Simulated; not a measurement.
## Molecular dynamics of BH$_{3}$BrCl (part 1 of 3)

The run: molecular dynamics of BH$_{3}$BrCl. Method and program: RKS PBE0/def2-SVP.

It belongs to a series of runs on one base structure; here: dynamics from the highest image of the converged band. Figures and captions count atoms from 1; the log counts them from 0 in places.

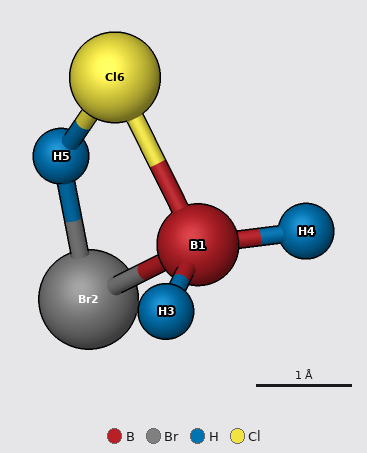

Fig. 1: The structure as given in the input (ball-and-stick view, seen at a tilt; atoms are numbered from 1 in the order of the input). Bond lengths as drawn: Br–H 1.67 Å, B–Br 2.16 Å, B–Cl 1.97 Å, B–H 1.20 Å and Cl–H 1.58 Å.

## Results in brief

- outcome: finished
- mean temperature over the second half: 677 K
- trajectory: 200 steps, 100 fs
- ensemble: nve
- temperature in the input: 100.0 K
- time step: 0.5 fs
- potential energy (last step): −83268.1947 eV
- mean-field energy (last step): −83268.1947 eV
- largest force (length of the vector) (last step): 0.868 eV/Å
- hardware: 2 threads of AMD EPYC (Zen 5), 16 GiB of memory available, shared host
- wall time: 1.7 min (CPU time 3.3 min)
- peak memory: 0.18 GiB

## Remarks

So short a trajectory is not equilibrated.

## Input
```yaml
crystal:
  periodic: [false, false, false]
  atoms:
    - { symbol: B, position_ang: [-0.520182, -0.179932, 0.285444] }
    - { symbol: Br, position_ang: [1.122885, -1.163445, -0.706275] }
    - { symbol: H, position_ang: [-1.501189, -0.343894, -0.384991] }
    - { symbol: H, position_ang: [-0.453409, -0.448526, 1.452564] }
    - { symbol: H, position_ang: [1.148462, 0.507704, -0.623047] }
    - { symbol: Cl, position_ang: [0.203432, 1.628192, -0.023696] }
basis:
  gaussian: { orbitals: def2-SVP }
hamiltonian:
  xc: pbe0
md:
  timestep: 0.5
  n_steps: 200
  ensemble: nve
  temperature: 100.0
  initial_velocities: maxwell_boltzmann
  seed: 7704
```

Run as:
```bash
dft run input.yaml --threads 2 --pin off --max-ram 3072MiB --backend cpu --events-out ev --progress --plain --runs-dir out
```

## What the program printed
```
Engine: dft, x86_64-unknown-linux-gnu
Functional definition: PBE0
  parameter a = 0.25
  parameter kappa = 0.804
  parameter beta = 0.06672455060314922
  exchange = (1 - a)*pbe_x(kappa = kappa, mu = beta*pi^2/3) + a*exact_x
  correlation = pbe_c(beta = beta)
831 factors; integrals over basis functions are off by at most 3.5e-4 eV
mean field evaluation 1: about -83266.9629 eV, gradient 1.6e1 eV
mean field evaluation 2: about -83267.0515 eV, gradient 1.6e1 eV
mean field evaluation 4: about -83267.8822 eV, gradient 6.2e-1 eV
mean field evaluation 8: about -83267.9046 eV, gradient 3.3e-2 eV
mean field -83267.90456113 eV, -3060.0390516087 hartree, gradient 1.9e-5 eV, S^2 0.000000; 0 other end points of the search recorded, 0 dependent functions left out
the calculation of the forces begins
reference -83267.90458149 eV, -3060.0390523569 hartree; 30, 30 occupied and 49, 49 virtual orbitals, 831 factors
md step     0: t =     0.00 fs  T =   100.0 K  F+E_penalty+E_count = -83267.90456113 eV  E_kin = 0.051704 eV  conserved = -83267.85285713 eV  (25 SCF iters)
these checks for a lower state are left out or cut short: starts, cluster_reference, orbital_swaps, neighbouring_geometries, increment
831 factors; integrals over basis functions are off by at most 3.6e-4 eV
mean field evaluation 16: about -83267.8822 eV, gradient 4.5e-1 eV
mean field -83267.90393737 eV, -3060.0390286858 hartree, gradient 2.0e-5 eV, S^2 0.000000; 0 other end points of the search recorded, 0 dependent functions left out
the calculation of the forces begins
reference -83267.90395774 eV, -3060.0390294344 hartree; 30, 30 occupied and 49, 49 virtual orbitals, 831 factors
md step     1: t =     0.50 fs  T =    98.8 K  F+E_penalty+E_count = -83267.90393737 eV  E_kin = 0.051086 eV  conserved = -83267.85285101 eV  (24 SCF iters)
[... from here on the SCF iterations and repeated set-up lines of each step are left out, up to the last step ...]
md step     2: t =     1.00 fs  T =    95.6 K  F+E_penalty+E_count = -83267.90226320 eV  E_kin = 0.049430 eV  conserved = -83267.85283298 eV  (23 SCF iters)
md step     3: t =     1.50 fs  T =    90.9 K  F+E_penalty+E_count = -83267.89982118 eV  E_kin = 0.047013 eV  conserved = -83267.85280769 eV  (23 SCF iters)
md step     4: t =     2.00 fs  T =    85.5 K  F+E_penalty+E_count = -83267.89701081 eV  E_kin = 0.044230 eV  conserved = -83267.85278044 eV  (23 SCF iters)
md step     5: t =     2.50 fs  T =    80.3 K  F+E_penalty+E_count = -83267.89426439 eV  E_kin = 0.041508 eV  conserved = -83267.85275646 eV  (23 SCF iters)
md step     6: t =     3.00 fs  T =    75.9 K  F+E_penalty+E_count = -83267.89196323 eV  E_kin = 0.039223 eV  conserved = -83267.85273999 eV  (23 SCF iters)
md step     7: t =     3.50 fs  T =    72.8 K  F+E_penalty+E_count = -83267.89036979 eV  E_kin = 0.037636 eV  conserved = -83267.85273361 eV  (24 SCF iters)
md step     8: t =     4.00 fs  T =    71.3 K  F+E_penalty+E_count = -83267.88958643 eV  E_kin = 0.036849 eV  conserved = -83267.85273781 eV  (23 SCF iters)
md step     9: t =     4.50 fs  T =    71.2 K  F+E_penalty+E_count = -83267.88954704 eV  E_kin = 0.036796 eV  conserved = -83267.85275118 eV  (23 SCF iters)
md step    10: t =     5.00 fs  T =    72.1 K  F+E_penalty+E_count = -83267.89004171 eV  E_kin = 0.037272 eV  conserved = -83267.85277018 eV  (23 SCF iters)
md step    11: t =     5.50 fs  T =    73.5 K  F+E_penalty+E_count = -83267.89077243 eV  E_kin = 0.037982 eV  conserved = -83267.85279003 eV  (23 SCF iters)
md step    12: t =     6.00 fs  T =    74.7 K  F+E_penalty+E_count = -83267.89142977 eV  E_kin = 0.038624 eV  conserved = -83267.85280541 eV  (24 SCF iters)
md step    13: t =     6.50 fs  T =    75.4 K  F+E_penalty+E_count = -83267.89177714 eV  E_kin = 0.038965 eV  conserved = -83267.85281167 eV  (24 SCF iters)
md step    14: t =     7.00 fs  T =    75.3 K  F+E_penalty+E_count = -83267.89172412 eV  E_kin = 0.038918 eV  conserved = -83267.85280612 eV  (24 SCF iters)
md step    15: t =     7.50 fs  T =    74.6 K  F+E_penalty+E_count = -83267.89136822 eV  E_kin = 0.038579 eV  conserved = -83267.85278876 eV  (23 SCF iters)
md step    16: t =     8.00 fs  T =    73.9 K  F+E_penalty+E_count = -83267.89099082 eV  E_kin = 0.038228 eV  conserved = -83267.85276328 eV  (23 SCF iters)
md step    17: t =     8.50 fs  T =    74.0 K  F+E_penalty+E_count = -83267.89099936 eV  E_kin = 0.038263 eV  conserved = -83267.85273604 eV  (23 SCF iters)
md step    18: t =     9.00 fs  T =    75.6 K  F+E_penalty+E_count = -83267.89182754 eV  E_kin = 0.039113 eV  conserved = -83267.85271452 eV  (24 SCF iters)
md step    19: t =     9.50 fs  T =    79.5 K  F+E_penalty+E_count = -83267.89381862 eV  E_kin = 0.041114 eV  conserved = -83267.85270506 eV  (23 SCF iters)
md step    20: t =    10.00 fs  T =    85.9 K  F+E_penalty+E_count = -83267.89712713 eV  E_kin = 0.044416 eV  conserved = -83267.85271089 eV  (23 SCF iters)
md step    21: t =    10.50 fs  T =    94.7 K  F+E_penalty+E_count = -83267.90167001 eV  E_kin = 0.048939 eV  conserved = -83267.85273071 eV  (26 SCF iters)
md step    22: t =    11.00 fs  T =   105.2 K  F+E_penalty+E_count = -83267.90714392 eV  E_kin = 0.054385 eV  conserved = -83267.85275918 eV  (29 SCF iters)
md step    23: t =    11.50 fs  T =   116.7 K  F+E_penalty+E_count = -83267.91310384 eV  E_kin = 0.060314 eV  conserved = -83267.85279031 eV  (29 SCF iters)
md step    24: t =    12.00 fs  T =   128.1 K  F+E_penalty+E_count = -83267.91907086 eV  E_kin = 0.066255 eV  conserved = -83267.85281609 eV  (29 SCF iters)
md step    25: t =    12.50 fs  T =   138.9 K  F+E_penalty+E_count = -83267.92464768 eV  E_kin = 0.071816 eV  conserved = -83267.85283134 eV  (28 SCF iters)
md step    26: t =    13.00 fs  T =   148.5 K  F+E_penalty+E_count = -83267.92960155 eV  E_kin = 0.076768 eV  conserved = -83267.85283365 eV  (28 SCF iters)
md step    27: t =    13.50 fs  T =   156.8 K  F+E_penalty+E_count = -83267.93390309 eV  E_kin = 0.081079 eV  conserved = -83267.85282385 eV  (28 SCF iters)
md step    28: t =    14.00 fs  T =   164.2 K  F+E_penalty+E_count = -83267.93771608 eV  E_kin = 0.084911 eV  conserved = -83267.85280500 eV  (28 SCF iters)
md step    29: t =    14.50 fs  T =   171.3 K  F+E_penalty+E_count = -83267.94134833 eV  E_kin = 0.088567 eV  conserved = -83267.85278176 eV  (28 SCF iters)
md step    30: t =    15.00 fs  T =   178.7 K  F+E_penalty+E_count = -83267.94517721 eV  E_kin = 0.092418 eV  conserved = -83267.85275934 eV  (28 SCF iters)
md step    31: t =    15.50 fs  T =   187.3 K  F+E_penalty+E_count = -83267.94956645 eV  E_kin = 0.096824 eV  conserved = -83267.85274247 eV  (28 SCF iters)
md step    32: t =    16.00 fs  T =   197.4 K  F+E_penalty+E_count = -83267.95478940 eV  E_kin = 0.102055 eV  conserved = -83267.85273484 eV  (28 SCF iters)
md step    33: t =    16.50 fs  T =   209.3 K  F+E_penalty+E_count = -83267.96097036 eV  E_kin = 0.108232 eV  conserved = -83267.85273848 eV  (28 SCF iters)
md step    34: t =    17.00 fs  T =   223.0 K  F+E_penalty+E_count = -83267.96805327 eV  E_kin = 0.115300 eV  conserved = -83267.85275321 eV  (28 SCF iters)
md step    35: t =    17.50 fs  T =   237.9 K  F+E_penalty+E_count = -83267.97580423 eV  E_kin = 0.123027 eV  conserved = -83267.85277691 eV  (28 SCF iters)
md step    36: t =    18.00 fs  T =   253.4 K  F+E_penalty+E_count = -83267.98384859 eV  E_kin = 0.131043 eV  conserved = -83267.85280550 eV  (28 SCF iters)
md step    37: t =    18.50 fs  T =   268.7 K  F+E_penalty+E_count = -83267.99173853 eV  E_kin = 0.138906 eV  conserved = -83267.85283249 eV  (28 SCF iters)
md step    38: t =    19.00 fs  T =   282.7 K  F+E_penalty+E_count = -83267.99904612 eV  E_kin = 0.146193 eV  conserved = -83267.85285343 eV  (28 SCF iters)
md step    39: t =    19.50 fs  T =   295.1 K  F+E_penalty+E_count = -83268.00545143 eV  E_kin = 0.152589 eV  conserved = -83267.85286246 eV  (28 SCF iters)
md step    40: t =    20.00 fs  T =   305.5 K  F+E_penalty+E_count = -83268.01082105 eV  E_kin = 0.157964 eV  conserved = -83267.85285753 eV  (25 SCF iters)
md step    41: t =    20.50 fs  T =   314.1 K  F+E_penalty+E_count = -83268.01524148 eV  E_kin = 0.162402 eV  conserved = -83267.85283960 eV  (28 SCF iters)
md step    42: t =    21.00 fs  T =   321.4 K  F+E_penalty+E_count = -83268.01900199 eV  E_kin = 0.166189 eV  conserved = -83267.85281332 eV  (28 SCF iters)
md step    43: t =    21.50 fs  T =   328.3 K  F+E_penalty+E_count = -83268.02252410 eV  E_kin = 0.169739 eV  conserved = -83267.85278496 eV  (28 SCF iters)
md step    44: t =    22.00 fs  T =   335.6 K  F+E_penalty+E_count = -83268.02625887 eV  E_kin = 0.173497 eV  conserved = -83267.85276206 eV  (28 SCF iters)
md step    45: t =    22.50 fs  T =   343.9 K  F+E_penalty+E_count = -83268.03057525 eV  E_kin = 0.177825 eV  conserved = -83267.85274977 eV  (28 SCF iters)
md step    46: t =    23.00 fs  T =   353.8 K  F+E_penalty+E_count = -83268.03567613 eV  E_kin = 0.182926 eV  conserved = -83267.85275055 eV  (28 SCF iters)
md step    47: t =    23.50 fs  T =   365.1 K  F+E_penalty+E_count = -83268.04155959 eV  E_kin = 0.188796 eV  conserved = -83267.85276343 eV  (28 SCF iters)
md step    48: t =    24.00 fs  T =   377.6 K  F+E_penalty+E_count = -83268.04803236 eV  E_kin = 0.195248 eV  conserved = -83267.85278485 eV  (28 SCF iters)
md step    49: t =    24.50 fs  T =   390.6 K  F+E_penalty+E_count = -83268.05476445 eV  E_kin = 0.201954 eV  conserved = -83267.85280999 eV  (28 SCF iters)
md step    50: t =    25.00 fs  T =   403.3 K  F+E_penalty+E_count = -83268.06136521 eV  E_kin = 0.208531 eV  conserved = -83267.85283412 eV  (28 SCF iters)
md step    51: t =    25.50 fs  T =   415.1 K  F+E_penalty+E_count = -83268.06746028 eV  E_kin = 0.214607 eV  conserved = -83267.85285288 eV  (28 SCF iters)
md step    52: t =    26.00 fs  T =   425.3 K  F+E_penalty+E_count = -83268.07275782 eV  E_kin = 0.219895 eV  conserved = -83267.85286324 eV  (27 SCF iters)
md step    53: t =    26.50 fs  T =   433.7 K  F+E_penalty+E_count = -83268.07709604 eV  E_kin = 0.224232 eV  conserved = -83267.85286394 eV  (28 SCF iters)
md step    54: t =    27.00 fs  T =   440.2 K  F+E_penalty+E_count = -83268.08046907 eV  E_kin = 0.227615 eV  conserved = -83267.85285424 eV  (28 SCF iters)
md step    55: t =    27.50 fs  T =   445.2 K  F+E_penalty+E_count = -83268.08304093 eV  E_kin = 0.230198 eV  conserved = -83267.85284270 eV  (28 SCF iters)
md step    56: t =    28.00 fs  T =   449.2 K  F+E_penalty+E_count = -83268.08509391 eV  E_kin = 0.232276 eV  conserved = -83267.85281786 eV  (28 SCF iters)
md step    57: t =    28.50 fs  T =   453.0 K  F+E_penalty+E_count = -83268.08701873 eV  E_kin = 0.234226 eV  conserved = -83267.85279293 eV  (28 SCF iters)
md step    58: t =    29.00 fs  T =   457.3 K  F+E_penalty+E_count = -83268.08919697 eV  E_kin = 0.236422 eV  conserved = -83267.85277481 eV  (26 SCF iters)
md step    59: t =    29.50 fs  T =   462.5 K  F+E_penalty+E_count = -83268.09189997 eV  E_kin = 0.239130 eV  conserved = -83267.85277009 eV  (28 SCF iters)
md step    60: t =    30.00 fs  T =   468.8 K  F+E_penalty+E_count = -83268.09518830 eV  E_kin = 0.242405 eV  conserved = -83267.85278298 eV  (28 SCF iters)
md step    61: t =    30.50 fs  T =   475.9 K  F+E_penalty+E_count = -83268.09885520 eV  E_kin = 0.246043 eV  conserved = -83267.85281222 eV  (28 SCF iters)
md step    62: t =    31.00 fs  T =   482.7 K  F+E_penalty+E_count = -83268.10244867 eV  E_kin = 0.249598 eV  conserved = -83267.85285111 eV  (28 SCF iters)
md step    63: t =    31.50 fs  T =   488.3 K  F+E_penalty+E_count = -83268.10537707 eV  E_kin = 0.252488 eV  conserved = -83267.85288894 eV  (28 SCF iters)
md step    64: t =    32.00 fs  T =   491.6 K  F+E_penalty+E_count = -83268.10707402 eV  E_kin = 0.254159 eV  conserved = -83267.85291464 eV  (28 SCF iters)
md step    65: t =    32.50 fs  T =   491.7 K  F+E_penalty+E_count = -83268.10717019 eV  E_kin = 0.254250 eV  conserved = -83267.85292007 eV  (28 SCF iters)
md step    66: t =    33.00 fs  T =   488.8 K  F+E_penalty+E_count = -83268.10561624 eV  E_kin = 0.252713 eV  conserved = -83267.85290300 eV  (28 SCF iters)
md step    67: t =    33.50 fs  T =   483.2 K  F+E_penalty+E_count = -83268.10271462 eV  E_kin = 0.249847 eV  conserved = -83267.85286775 eV  (28 SCF iters)
md step    68: t =    34.00 fs  T =   476.2 K  F+E_penalty+E_count = -83268.09905030 eV  E_kin = 0.246227 eV  conserved = -83267.85282368 eV  (28 SCF iters)
md step    69: t =    34.50 fs  T =   469.1 K  F+E_penalty+E_count = -83268.09534225 eV  E_kin = 0.242560 eV  conserved = -83267.85278243 eV  (22 SCF iters)
md step    70: t =    35.00 fs  T =   463.2 K  F+E_penalty+E_count = -83268.09226020 eV  E_kin = 0.239506 eV  conserved = -83267.85275450 eV  (22 SCF iters)
md step    71: t =    35.50 fs  T =   459.4 K  F+E_penalty+E_count = -83268.09025855 eV  E_kin = 0.237512 eV  conserved = -83267.85274670 eV  (22 SCF iters)
md step    72: t =    36.00 fs  T =   457.8 K  F+E_penalty+E_count = -83268.08947005 eV  E_kin = 0.236710 eV  conserved = -83267.85276045 eV  (22 SCF iters)
md step    73: t =    36.50 fs  T =   458.2 K  F+E_penalty+E_count = -83268.08968283 eV  E_kin = 0.236891 eV  conserved = -83267.85279145 eV  (22 SCF iters)
md step    74: t =    37.00 fs  T =   459.5 K  F+E_penalty+E_count = -83268.09040379 eV  E_kin = 0.237572 eV  conserved = -83267.85283177 eV  (22 SCF iters)
md step    75: t =    37.50 fs  T =   460.5 K  F+E_penalty+E_count = -83268.09098701 eV  E_kin = 0.238116 eV  conserved = -83267.85287102 eV  (22 SCF iters)
md step    76: t =    38.00 fs  T =   460.1 K  F+E_penalty+E_count = -83268.09079959 eV  E_kin = 0.237901 eV  conserved = -83267.85289888 eV  (23 SCF iters)
md step    77: t =    38.50 fs  T =   457.4 K  F+E_penalty+E_count = -83268.08938660 eV  E_kin = 0.236479 eV  conserved = -83267.85290739 eV  (23 SCF iters)
md step    78: t =    39.00 fs  T =   452.0 K  F+E_penalty+E_count = -83268.08659764 eV  E_kin = 0.233705 eV  conserved = -83267.85289302 eV  (23 SCF iters)
md step    79: t =    39.50 fs  T =   444.4 K  F+E_penalty+E_count = -83268.08264225 eV  E_kin = 0.229784 eV  conserved = -83267.85285829 eV  (25 SCF iters)
md step    80: t =    40.00 fs  T =   435.6 K  F+E_penalty+E_count = -83268.07805198 eV  E_kin = 0.225241 eV  conserved = -83267.85281125 eV  (22 SCF iters)
md step    81: t =    40.50 fs  T =   427.0 K  F+E_penalty+E_count = -83268.07355165 eV  E_kin = 0.220787 eV  conserved = -83267.85276436 eV  (22 SCF iters)
md step    82: t =    41.00 fs  T =   420.0 K  F+E_penalty+E_count = -83268.06986688 eV  E_kin = 0.217136 eV  conserved = -83267.85273042 eV  (22 SCF iters)
md step    83: t =    41.50 fs  T =   415.5 K  F+E_penalty+E_count = -83268.06752424 eV  E_kin = 0.214806 eV  conserved = -83267.85271865 eV  (22 SCF iters)
md step    84: t =    42.00 fs  T =   413.8 K  F+E_penalty+E_count = -83268.06670763 eV  E_kin = 0.213976 eV  conserved = -83267.85273148 eV  (22 SCF iters)
md step    85: t =    42.50 fs  T =   414.8 K  F+E_penalty+E_count = -83268.06721953 eV  E_kin = 0.214456 eV  conserved = -83267.85276367 eV  (22 SCF iters)
md step    86: t =    43.00 fs  T =   417.3 K  F+E_penalty+E_count = -83268.06855940 eV  E_kin = 0.215755 eV  conserved = -83267.85280484 eV  (22 SCF iters)
md step    87: t =    43.50 fs  T =   420.2 K  F+E_penalty+E_count = -83268.07008725 eV  E_kin = 0.217245 eV  conserved = -83267.85284260 eV  (22 SCF iters)
md step    88: t =    44.00 fs  T =   422.3 K  F+E_penalty+E_count = -83268.07121705 eV  E_kin = 0.218351 eV  conserved = -83267.85286624 eV  (23 SCF iters)
md step    89: t =    44.50 fs  T =   423.0 K  F+E_penalty+E_count = -83268.07158063 eV  E_kin = 0.218711 eV  conserved = -83267.85287009 eV  (23 SCF iters)
md step    90: t =    45.00 fs  T =   422.1 K  F+E_penalty+E_count = -83268.07111867 eV  E_kin = 0.218265 eV  conserved = -83267.85285409 eV  (23 SCF iters)
md step    91: t =    45.50 fs  T =   420.2 K  F+E_penalty+E_count = -83268.07008451 eV  E_kin = 0.217262 eV  conserved = -83267.85282301 eV  (23 SCF iters)
md step    92: t =    46.00 fs  T =   418.1 K  F+E_penalty+E_count = -83268.06896904 eV  E_kin = 0.216184 eV  conserved = -83267.85278506 eV  (23 SCF iters)
md step    93: t =    46.50 fs  T =   417.0 K  F+E_penalty+E_count = -83268.06837017 eV  E_kin = 0.215620 eV  conserved = -83267.85275004 eV  (22 SCF iters)
md step    94: t =    47.00 fs  T =   418.0 K  F+E_penalty+E_count = -83268.06883923 eV  E_kin = 0.216112 eV  conserved = -83267.85272683 eV  (22 SCF iters)
md step    95: t =    47.50 fs  T =   421.7 K  F+E_penalty+E_count = -83268.07074090 eV  E_kin = 0.218020 eV  conserved = -83267.85272136 eV  (22 SCF iters)
md step    96: t =    48.00 fs  T =   428.3 K  F+E_penalty+E_count = -83268.07415959 eV  E_kin = 0.221424 eV  conserved = -83267.85273518 eV  (23 SCF iters)
md step    97: t =    48.50 fs  T =   437.3 K  F+E_penalty+E_count = -83268.07887685 eV  E_kin = 0.226112 eV  conserved = -83267.85276467 eV  (23 SCF iters)
md step    98: t =    49.00 fs  T =   448.0 K  F+E_penalty+E_count = -83268.08442924 eV  E_kin = 0.231627 eV  conserved = -83267.85280188 eV  (23 SCF iters)
md step    99: t =    49.50 fs  T =   459.1 K  F+E_penalty+E_count = -83268.09023467 eV  E_kin = 0.237398 eV  conserved = -83267.85283629 eV  (23 SCF iters)
md step   100: t =    50.00 fs  T =   469.8 K  F+E_penalty+E_count = -83268.09575592 eV  E_kin = 0.242898 eV  conserved = -83267.85285812 eV  (23 SCF iters)
md step   101: t =    50.50 fs  T =   479.3 K  F+E_penalty+E_count = -83268.10065320 eV  E_kin = 0.247792 eV  conserved = -83267.85286138 eV  (23 SCF iters)
md step   102: t =    51.00 fs  T =   487.4 K  F+E_penalty+E_count = -83268.10487678 eV  E_kin = 0.252031 eV  conserved = -83267.85284595 eV  (25 SCF iters)
md step   103: t =    51.50 fs  T =   494.8 K  F+E_penalty+E_count = -83268.10866609 eV  E_kin = 0.255848 eV  conserved = -83267.85281821 eV  (23 SCF iters)
```
